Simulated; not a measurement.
# Geometry relaxation, with input and output: BSi3NH8S (part 1 of 2)

BSi3NH8S, SMILES N[SiH2][SiH]1[SiH2]BS1, computed with RKS PBE-D4/def2-SVP.

It belongs to a series of runs on one base structure; here: end point A relaxed. Figures and captions count atoms from 1; the log counts them from 0 in places.

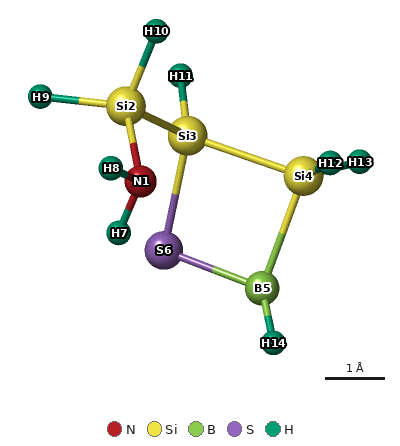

Fig. 1: The input geometry (ball-and-stick view, seen at a tilt; atoms are numbered from 1 in the order of the input).

**Input**
```yaml
crystal:
  periodic: [false, false, false]
  atoms:
    - { symbol: "N", position_ang: [0.671, -1.9657, -0.6943] }
    - { symbol: Si, position_ang: [1.2705, -1.0692, 0.7232] }
    - { symbol: Si, position_ang: [0.0279, 0.7692, 1.0908] }
    - { symbol: Si, position_ang: [-0.3071, 1.8166, -0.7235] }
    - { symbol: B, position_ang: [-2.1571, 0.9414, -0.7944] }
    - { symbol: S, position_ang: [-2.0141, 0.3461, 1.0578] }
    - { symbol: H, position_ang: [-0.3314, -2.1918, -0.4692] }
    - { symbol: H, position_ang: [1.2065, -2.7892, -0.808] }
    - { symbol: H, position_ang: [1.211, -1.9318, 1.9403] }
    - { symbol: H, position_ang: [2.673, -0.6818, 0.4945] }
    - { symbol: H, position_ang: [0.4546, 1.6213, 2.2527] }
    - { symbol: H, position_ang: [0.5038, 1.3873, -1.8122] }
    - { symbol: H, position_ang: [-0.5345, 3.2858, -0.5402] }
    - { symbol: H, position_ang: [-2.687, 0.4326, -1.6886] }
basis:
  gaussian: { orbitals: def2-SVP }
hamiltonian:
  xc: pbe
  dispersion: d4
relax:
  f_tol: 0.015
  max_steps: 40
```

Launched with:
```bash
dft run input.yaml --threads 2 --pin off --max-ram 3072MiB --backend cpu --events-out ev --progress --plain --runs-dir out
```

**The program's output**
```
The last accepted step is kept in [file] (removed where the run ends without a failure and the disk answers)
Engine: dft, aarch64-unknown-linux-gnu
Functional definition: PBE
  parameter kappa = 0.804
  parameter beta = 0.06672455060314922
  exchange = pbe_x(kappa = kappa, mu = beta*pi^2/3)
  correlation = pbe_c(beta = beta)
1583 factors; their error is unknown
mean field evaluation 1: about -36722.8354 eV, gradient 6.3e1 eV
mean field evaluation 2: about -36656.9897 eV, gradient 1.4e2 eV
mean field evaluation 4: about -36731.4596 eV, gradient 1.5e1 eV
mean field evaluation 8: about -36732.1894 eV, gradient 2.5e-1 eV
mean field evaluation 16: about -36732.0614 eV, gradient 2.1e-3 eV
mean field -36732.06139733 eV, -1349.8783584664 hartree, gradient 1.6e-5 eV, S^2 0.000000; 0 other end points of the search recorded, 0 dependent functions left out
the calculation of the forces begins
reference -36732.06144204 eV, -1349.8783601096 hartree; 39, 39 occupied and 101, 101 virtual orbitals, 1583 factors
relax step   1: F+E_penalty+E_count = -36732.55235712 eV  Δ(F+E_penalty+E_count) = +0.000e0 eV  max|allowed force component| = 2.984e0 eV/Å  Δτ_max = 0.0000 Å  (32 SCF iters, accepted)
these checks for a lower state are left out or cut short: starts, cluster_reference, orbital_swaps, neighbouring_geometries, increment
1583 factors; their error is unknown
mean field -36733.24638282 eV, -1349.9219058799 hartree, gradient 2.4e-5 eV, S^2 0.000000; 0 other end points of the search recorded, 0 dependent functions left out
[... from here on the field's lines of each further geometry are left out, up to the last ...]
relax step   2: F+E_penalty+E_count = -36733.72883383 eV  Δ(F+E_penalty+E_count) = -1.176e0 eV  max|allowed force component| = 1.514e0 eV/Å  Δτ_max = 0.1923 Å  (35 SCF iters, accepted)
relax step   3: F+E_penalty+E_count = -36733.99894185 eV  Δ(F+E_penalty+E_count) = -2.701e-1 eV  max|allowed force component| = 7.660e-1 eV/Å  Δτ_max = 0.1948 Å  (30 SCF iters, accepted)
relax step   4: F+E_penalty+E_count = -36734.06259852 eV  Δ(F+E_penalty+E_count) = -6.366e-2 eV  max|allowed force component| = 5.345e-1 eV/Å  Δτ_max = 0.1173 Å  (30 SCF iters, accepted)
relax step   5: F+E_penalty+E_count = -36734.09028054 eV  Δ(F+E_penalty+E_count) = -2.768e-2 eV  max|allowed force component| = 3.244e-1 eV/Å  Δτ_max = 0.1315 Å  (30 SCF iters, accepted)
relax step   6: F+E_penalty+E_count = -36734.10229326 eV  Δ(F+E_penalty+E_count) = -1.201e-2 eV  max|allowed force component| = 3.050e-1 eV/Å  Δτ_max = 0.0533 Å  (30 SCF iters, accepted)
relax step   7: F+E_penalty+E_count = -36734.11177384 eV  Δ(F+E_penalty+E_count) = -9.481e-3 eV  max|allowed force component| = 1.524e-1 eV/Å  Δτ_max = 0.1078 Å  (30 SCF iters, accepted)
relax step   8: F+E_penalty+E_count = -36734.11558034 eV  Δ(F+E_penalty+E_count) = -3.807e-3 eV  max|allowed force component| = 3.674e-1 eV/Å  Δτ_max = 0.1788 Å  (30 SCF iters, accepted)
relax step   9: F+E_penalty+E_count = -36734.12299507 eV  Δ(F+E_penalty+E_count) = -7.415e-3 eV  max|allowed force component| = 1.393e-1 eV/Å  Δτ_max = 0.0431 Å  (30 SCF iters, accepted)
relax step  10: F+E_penalty+E_count = -36734.12638398 eV  Δ(F+E_penalty+E_count) = -3.389e-3 eV  max|allowed force component| = 7.980e-2 eV/Å  Δτ_max = 0.0508 Å  (30 SCF iters, accepted)
relax step  11: F+E_penalty+E_count = -36734.13039536 eV  Δ(F+E_penalty+E_count) = -4.011e-3 eV  max|allowed force component| = 1.129e-1 eV/Å  Δτ_max = 0.1364 Å  (31 SCF iters, accepted)
relax step  12: F+E_penalty+E_count = -36734.13395086 eV  Δ(F+E_penalty+E_count) = -3.555e-3 eV  max|allowed force component| = 1.463e-1 eV/Å  Δτ_max = 0.0927 Å  (30 SCF iters, accepted)
relax step  13: F+E_penalty+E_count = -36734.14338668 eV  Δ(F+E_penalty+E_count) = -9.436e-3 eV  max|allowed force component| = 2.580e-1 eV/Å  Δτ_max = 0.1952 Å  (30 SCF iters, accepted)
relax step  14: F+E_penalty+E_count = -36734.16568971 eV  Δ(F+E_penalty+E_count) = -2.230e-2 eV  max|allowed force component| = 4.882e-1 eV/Å  Δτ_max = 0.1948 Å  (29 SCF iters, accepted)
relax step  15: F+E_penalty+E_count = -36734.24754897 eV  Δ(F+E_penalty+E_count) = -8.186e-2 eV  max|allowed force component| = 7.797e-1 eV/Å  Δτ_max = 0.1947 Å  (35 SCF iters, accepted)
relax step  16: F+E_penalty+E_count = -36734.47214784 eV  Δ(F+E_penalty+E_count) = -2.246e-1 eV  max|allowed force component| = 8.781e-1 eV/Å  Δτ_max = 0.1950 Å  (35 SCF iters, accepted)
relax step  17: F+E_penalty+E_count = -36734.69179910 eV  Δ(F+E_penalty+E_count) = -2.197e-1 eV  max|allowed force component| = 1.245e0 eV/Å  Δτ_max = 0.1965 Å  (29 SCF iters, accepted)
relax step  18: F+E_penalty+E_count = -36734.72270553 eV  Δ(F+E_penalty+E_count) = -3.091e-2 eV  max|allowed force component| = 1.831e0 eV/Å  Δτ_max = 0.1983 Å  (35 SCF iters, accepted)
relax step  19: F+E_penalty+E_count = -36734.85987610 eV  Δ(F+E_penalty+E_count) = -1.372e-1 eV  max|allowed force component| = 3.710e-1 eV/Å  Δτ_max = 0.0959 Å  (29 SCF iters, accepted)
relax step  20: F+E_penalty+E_count = -36734.83862497 eV  Δ(F+E_penalty+E_count) = +2.125e-2 eV  max|allowed force component| = 3.139e-1 eV/Å  Δτ_max = 0.2000 Å  (29 SCF iters, rejected (line search))
relax step  21: F+E_penalty+E_count = -36734.87410491 eV  Δ(F+E_penalty+E_count) = -1.423e-2 eV  max|allowed force component| = 4.464e-2 eV/Å  Δτ_max = 0.0573 Å  (30 SCF iters, accepted)
relax step  22: F+E_penalty+E_count = -36734.87624250 eV  Δ(F+E_penalty+E_count) = -2.138e-3 eV  max|allowed force component| = 4.038e-2 eV/Å  Δτ_max = 0.0659 Å  (30 SCF iters, accepted)
relax step  23: F+E_penalty+E_count = -36734.87714674 eV  Δ(F+E_penalty+E_count) = -9.042e-4 eV  max|allowed force component| = 2.722e-2 eV/Å  Δτ_max = 0.0310 Å  (31 SCF iters, accepted)
relax step  24: F+E_penalty+E_count = -36734.87737898 eV  Δ(F+E_penalty+E_count) = -2.322e-4 eV  max|allowed force component| = 2.827e-2 eV/Å  Δτ_max = 0.0204 Å  (32 SCF iters, accepted)
relax step  25: F+E_penalty+E_count = -36734.87743847 eV  Δ(F+E_penalty+E_count) = -5.949e-5 eV  max|allowed force component| = 1.666e-2 eV/Å  Δτ_max = 0.0046 Å  (24 SCF iters, accepted)
the calculation of the forces begins
reference -36734.33143633 eV, -1349.9617808608 hartree; 39, 39 occupied and 101, 101 virtual orbitals, 1583 factors
relax step  26: F+E_penalty+E_count = -36734.87746498 eV  Δ(F+E_penalty+E_count) = -2.651e-5 eV  max|allowed force component| = 5.993e-3 eV/Å  Δτ_max = 0.0026 Å  (23 SCF iters, accepted)
```

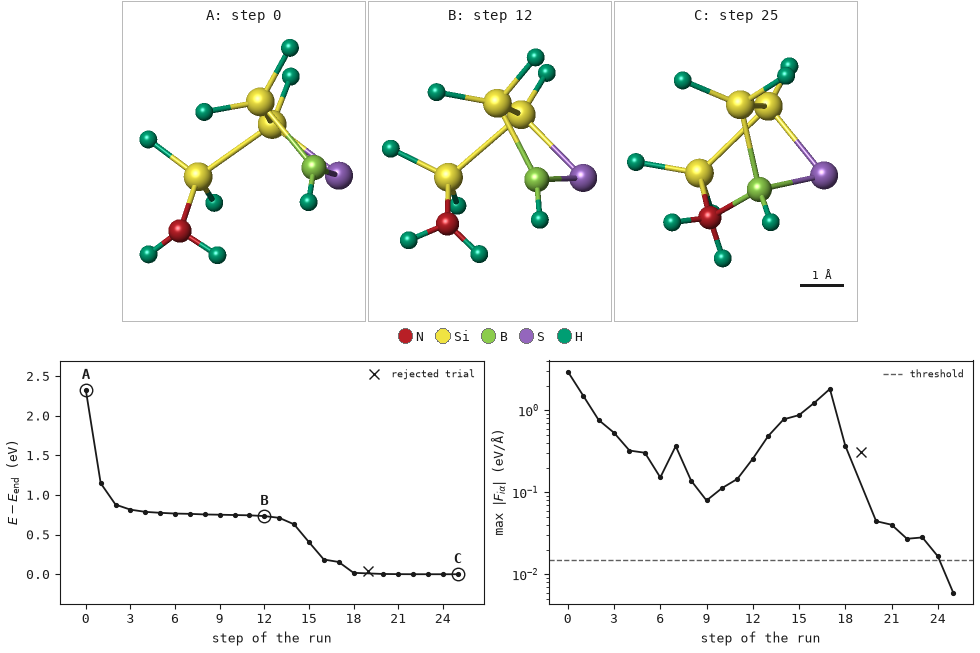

Fig. 2: Frames of the relaxation (ball-and-stick view, seen at a tilt) above the curves, on which the letters mark them (the first geometry is step 0 here and step 1 in the log).

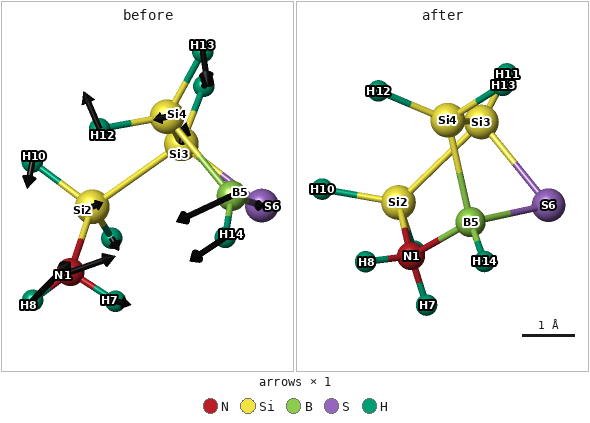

Fig. 3: Before (left) and after (right) the relaxation, at one scale (ball-and-stick view, seen at a tilt). The black arrows give the displacements, at true length. H8 moves most after the best rigid fit: 1.61 Å. By element the largest moves are H 1.61 Å, B 1.46 Å, N 1.00 Å, Si 0.46 Å, S 0.22 Å. Among the contacts that change: N1–B5 4.057 → 1.639 Å, Si3–Si4 2.122 → 2.334 Å, N1–Si2 1.781 → 1.901 Å, Si3–S6 2.086 → 2.188 Å. New bonds form: N1–B5 (4.06 → 1.64 Å). Among the angles that change: Si4–Si3–H11 115.2° → 139.9°, Si2–Si3–S6 111.9° → 90.2°, N1–Si2–Si3 110.8° → 92.7°. The energy falls by 2.325 eV in 25 geometry steps. The largest force component goes from 3 to 0.006 eV/Å. The line search rejected the trial step at point 19 (counted from 0) and went back. (Atoms are counted from 1 in the order of the input.)

```
1583 factors; their error is unknown
mean field -36734.33139486 eV, -1349.9617793372 hartree, gradient 2.2e-5 eV, S^2 0.000000; 1 other end points of the search recorded, 0 dependent functions left out
the calculation of the forces begins
reference -36734.33143633 eV, -1349.9617808608 hartree; 39, 39 occupied and 101, 101 virtual orbitals, 1583 factors
Total energy: -36734.87750644 eV, -1349.9818485672 hartree
Atom 0 at    -0.074632    -1.326170    -0.509026 Å, force     0.000362    -0.002293    -0.002134 eV/Å
Atom 1 at     1.138533    -0.957736     0.907725 Å, force     0.001125    -0.002208     0.000869 eV/Å
Atom 2 at     0.174125     1.134476     1.337009 Å, force     0.000181     0.000109    -0.000812 eV/Å
Atom 3 at    -0.104680     1.690179    -0.912247 Å, force     0.001258     0.001470    -0.001464 eV/Å
Atom 4 at    -1.133988    -0.089078    -0.689627 Å, force    -0.002283     0.000857     0.005993 eV/Å
Atom 5 at    -1.822846     0.270755     1.103810 Å, force     0.001863    -0.000063    -0.004111 eV/Å
Atom 6 at    -0.617860    -2.178459    -0.299392 Å, force     0.000546     0.001560     0.001463 eV/Å
Atom 7 at     0.419997    -1.515747    -1.395753 Å, force     0.000628     0.001597     0.000417 eV/Å
Atom 8 at     0.925401    -2.083124     1.883095 Å, force    -0.000672     0.001309    -0.001401 eV/Å
Atom 9 at     2.479031    -1.152604     0.241680 Å, force    -0.002096     0.001548     0.001014 eV/Å
Atom 10 at     0.540899     1.781373     2.647562 Å, force     0.000665    -0.001097     0.000006 eV/Å
Atom 11 at     1.103049     1.936743    -1.797391 Å, force    -0.000671    -0.000383     0.000874 eV/Å
Atom 12 at    -1.030124     2.872324    -1.009322 Å, force     0.000491    -0.000219     0.000551 eV/Å
Atom 13 at    -2.009806    -0.412132    -1.479221 Å, force    -0.001398    -0.002188    -0.001266 eV/Å
Dipole moment:     0.552907    -0.634544    -0.155886 e Å
```

**Trajectory as extended XYZ (Å, eV, eV/Å), 16 of the 26 frames kept, from step=1 to step=26**
```
14
Properties=species:S:1:pos:R:3:forces:R:3 step=1 energy=-36732.55236
N     0.6710   -1.9657   -0.6943   -1.7774   2.1132   0.9400
Si    1.2705   -1.0692    0.7232    0.1011  -1.3269  -0.2449
Si    0.0279    0.7692    1.0908    1.3380   0.2415   2.4620
Si   -0.3071    1.8166   -0.7235   -1.9826   1.8690  -2.3103
B    -2.1571    0.9414   -0.7944    2.8899  -0.2058   2.6852
S    -2.0141    0.3461    1.0578   -2.9840  -0.5828  -1.0145
H    -0.3314   -2.1918   -0.4692    0.8615  -0.1655  -0.5157
H     1.2065   -2.7892   -0.8080    0.7001  -1.6676  -0.3821
H     1.2110   -1.9318    1.9403    0.1515  -0.1347   0.4541
H     2.6730   -0.6818    0.4945    0.5740   0.1879  -0.0885
H     0.4546    1.6213    2.2527    0.0876  -0.1781   0.2624
H     0.5038    1.3873   -1.8122    1.1713   0.0246  -1.4446
H    -0.5345    3.2858   -0.5402    0.3325   0.2958  -0.0923
H    -2.6870    0.4326   -1.6886   -1.4635  -0.4707  -0.7109
14
Properties=species:S:1:pos:R:3:forces:R:3 step=3 energy=-36733.99894
N     0.5872   -1.8306   -0.6194    0.6302  -0.5947   0.3160
Si    1.3135   -1.1649    0.8702   -0.2962   0.1539  -0.3595
Si    0.0384    0.7892    1.1239    0.3293   0.0738   0.4927
Si   -0.3072    1.8653   -0.9157   -0.0499  -0.1626  -0.1520
B    -2.0135    0.7913   -0.7670   -0.4355  -0.4109   0.3528
S    -2.1131    0.2449    1.0007    0.0334   0.1627  -0.7660
H    -0.3744   -2.1499   -0.4302    0.0412  -0.0154  -0.1568
H     1.1319   -2.6494   -0.9787   -0.5059   0.5391   0.0840
H     1.3366   -2.0573    2.0925   -0.0014  -0.0091  -0.0053
H     2.7293   -0.7407    0.5799    0.0187  -0.0901  -0.0439
H     0.4186    1.5127    2.4018   -0.1457   0.0136  -0.0548
H     0.6405    1.5865   -2.0474    0.0725   0.1201  -0.0348
H    -0.5085    3.3449   -0.7215   -0.0044   0.0347  -0.0359
H    -2.8922    0.4288   -1.5603    0.3137   0.1849   0.3635
14
Properties=species:S:1:pos:R:3:forces:R:3 step=4 energy=-36734.06260
N     0.5967   -1.8695   -0.6242    0.3387  -0.2954   0.3815
Si    1.2929   -1.1531    0.8568    0.0165  -0.1370  -0.2926
Si    0.0649    0.8281    1.1718    0.0544   0.0574   0.0261
Si   -0.2959    1.8488   -0.9279    0.1021  -0.0566  -0.0998
B    -1.9958    0.7640   -0.7473   -0.2697  -0.0854  -0.1493
S    -2.0842    0.2377    0.9763    0.0740  -0.0117   0.0049
H    -0.3743   -2.1782   -0.4746    0.0290   0.0203  -0.1060
H     1.1329   -2.6856   -0.9913   -0.3249   0.5345   0.1602
H     1.3290   -2.0352    2.0901   -0.0439   0.0166  -0.0194
H     2.7237   -0.7802    0.5513   -0.0409  -0.0347  -0.0156
H     0.3423    1.5712    2.4690   -0.0102  -0.1113  -0.1521
H     0.6808    1.6520   -2.0702   -0.0690   0.0019   0.1591
H    -0.5144    3.3319   -0.7566   -0.0645   0.0063   0.0070
H    -2.9115    0.4389   -1.4943    0.2086   0.0951   0.0960
```

Cost: the PBE-D4/def2-SVP relaxation behind this (14 atoms in its input) took 1.9 min of wall time on 2 threads of Arm Neoverse V1, with a peak memory of 0.21 GiB. The host was shared, so the time is rough. The program was a development build.
